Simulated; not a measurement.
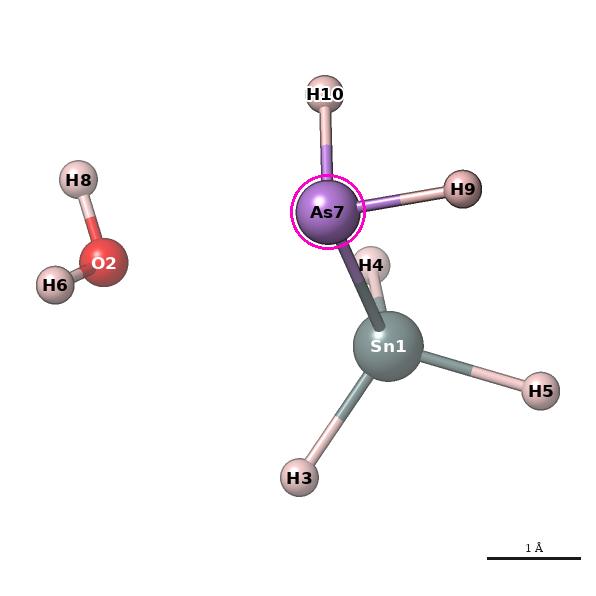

Orthographic view. Distant atoms are faded towards the background colour. The geometry was computed by an optimisation with PBE0-D4/def2-TZVP.

Q: Which atoms are bonded to the circled atom?

A: The circled atom is As7; it is bonded to Sn1, H9, H10.

Q: Of Sn1 and As7, which is nearer the viewer?

A: As7; the bond to Sn1 points away from the viewer, so it looks shorter than its 2.61 Å.

Q: Which atom is farthest from the viewer?

A: H4, 1.9 Å behind the mean position.

Time and hardware: the PBE0-D4/def2-TZVP run behind this (10 atoms in its input) needed 3.3 min (wall time) on 8 threads of Arm Neoverse V2. The host was shared with other jobs. The program was a development build.
